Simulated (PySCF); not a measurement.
# NMR shielding calculation, with input and output: C$_{4}$H$_{6}$P$_{2}$Si

System: C$_{4}$H$_{6}$P$_{2}$Si, SMILES [SiH3]c1cpccp1.
Method: GIAO HSE06/3-21G NMR shielding, non-relativistic, gas phase (PySCF 2.14.0).

The geometry comes from this level: GFN2-xTB. Figures and captions count atoms from 1; the log counts them from 0 in places.

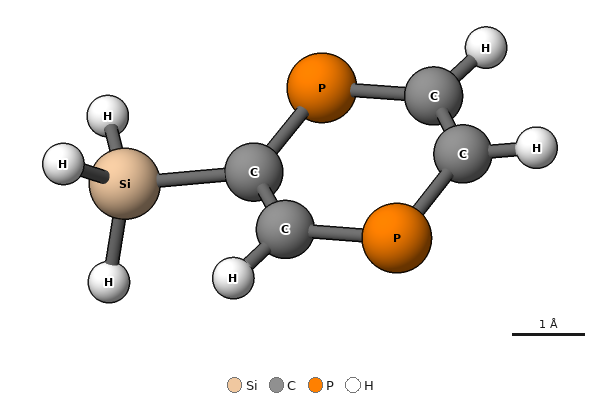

*The structure as given in the input (ball-and-stick view, seen at a tilt).*

The input:
```
{"job": {"kind": "nmr", "xc": "HSE06", "basis": "3-21G", "pop": false}, "charge": 0, "multiplicity": 1}
Si     2.461961    -0.331084     0.066232
C      0.578364    -0.082656     0.016952
C      0.094109     1.173984    -0.263706
P     -1.538823     1.758421    -0.390720
C     -2.472722     0.328051    -0.067535
C     -2.020895    -0.934640     0.212685
P     -0.384053    -1.508897     0.337104
H      3.006398     0.031715    -1.245360
H      3.018196     0.569979     1.080032
H      2.734213    -1.730303     0.387369
H      0.836089     1.950282    -0.439400
H     -3.548183     0.479483    -0.097501
H     -2.769042    -1.703849     0.386120
```

The first line tells a small driver script what to run in PySCF; the rest is the geometry in Å.

Hardware: 1 CPU thread, shared host.

Launch command:
```bash
OMP_NUM_THREADS=1 python <driver script> task.json out
```

The program's output:
```
coarse grid: 12936 points
cycle   1  E = -1121.7332011403  dE =  2.368e-01  |g| = 2.470e-01  |ddm| = 4.199e+00
cycle   2  E = -1121.7194033446  dE =  1.380e-02  |g| = 3.222e-01  |ddm| = 6.502e-01
cycle   3  E = -1121.7485305294  dE = -2.913e-02  |g| = 6.319e-02  |ddm| = 5.587e-01
cycle   4  E = -1121.7493742753  dE = -8.437e-04  |g| = 3.719e-02  |ddm| = 1.425e-01
cycle   5  E = -1121.7498044012  dE = -4.301e-04  |g| = 1.053e-02  |ddm| = 6.901e-02
cycle   6  E = -1121.7498422979  dE = -3.790e-05  |g| = 1.071e-03  |ddm| = 1.638e-02
cycle   7  E = -1121.7498425251  dE = -2.272e-07  |g| = 8.062e-04  |ddm| = 3.563e-03
final grid: 112848 points
cycle   8  E = -1121.8026109643  dE = -1.421e-05  |g| = 5.180e-03  |ddm| = 1.533e-02
cycle   9  E = -1121.8025962894  dE =  1.467e-05  |g| = 8.498e-03  |ddm| = 1.768e-02
cycle  10  E = -1121.8026184770  dE = -2.219e-05  |g| = 6.519e-04  |ddm| = 1.341e-02
cycle  11  E = -1121.8026186050  dE = -1.279e-07  |g| = 3.253e-04  |ddm| = 1.473e-03
cycle  12  E = -1121.8026186440  dE = -3.907e-08  |g| = 6.152e-05  |ddm| = 6.104e-04
cycle  13  E = -1121.8026186449  dE = -8.213e-10  |g| = 3.756e-05  |ddm| = 1.399e-04
cycle  14  E = -1121.8026186454  dE = -5.002e-10  |g| = 6.643e-06  |ddm| = 6.362e-05
```

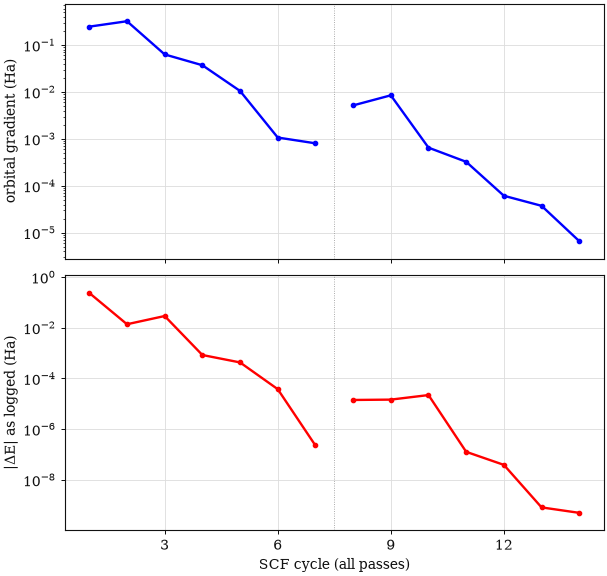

*Convergence of the self-consistent field: orbital gradient and size of the energy change against the SCF cycle. The dotted line marks the change from a coarse to the final integration grid.*

The first 7 cycles use a coarse grid, the final grid takes over at cycle 8, and the field converges after 14 cycles in all.

```
converged SCF energy = -1121.8026186454

GIAO shielding tensors (ppm)
atom      isotropic    diamagn.    paramagn.     s11        s22        s33       span
  0 Si     508.856     878.686    -369.830    451.041    518.385    557.141    106.101
  1 C       61.208     262.579    -201.371    -72.281     36.717    219.190    291.471
  2 C       59.622     260.884    -201.262    -85.479     64.287    200.058    285.537
  3 P      227.911     965.825    -737.914    -99.588    115.290    668.031    767.619
  4 C       67.059     261.905    -194.846    -76.444     65.716    211.905    288.350
  5 C       65.454     262.287    -196.833    -79.650     68.280    207.733    287.382
  6 P      194.690     965.725    -771.035   -149.191     92.465    640.795    789.986
  7 H       28.112      29.399      -1.287     24.195     26.699     33.442      9.247
  8 H       28.108      29.401      -1.293     24.167     26.722     33.435      9.268
  9 H       28.273      29.171      -0.898     23.699     27.951     33.167      9.468
 10 H       22.610      32.945     -10.334     18.335     20.432     29.064     10.729
 11 H       23.047      31.544      -8.497     20.414     22.055     26.672      6.258
 12 H       22.911      32.122      -9.211     20.188     21.677     26.869      6.681
```

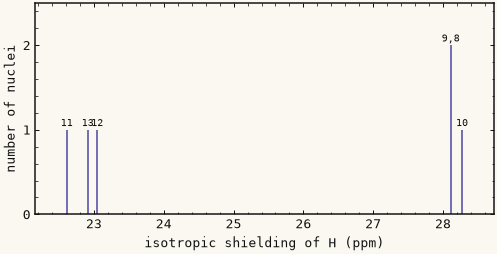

*Isotropic shieldings of the hydrogen nuclei in this fixed geometry, labelled by atom number; shielding grows to the right, so chemical shift grows to the left.*

The least shielded is H11 (22.6 ppm), the most shielded H10 (28.3 ppm).

Results in brief:

```csv
quantity,value
outcome,converged
total energy,−1121.802619 hartree
HOMO,−6.76 eV
LUMO,−2.67 eV
dipole moment,0.23 D
"isotropic shielding, Si",508.9 ppm
"isotropic shielding, C",59.6 to 67.1 ppm
"isotropic shielding, P",194.7 to 227.9 ppm
"isotropic shielding, H",22.6 to 28.3 ppm
wall time,12 s
peak memory,0.55 GiB
```

Notes:

Settings chosen away from the usual ones: HSE06/3-21G.

Hardware used: one thread of Arm Neoverse V2. The machine was shared with other jobs.
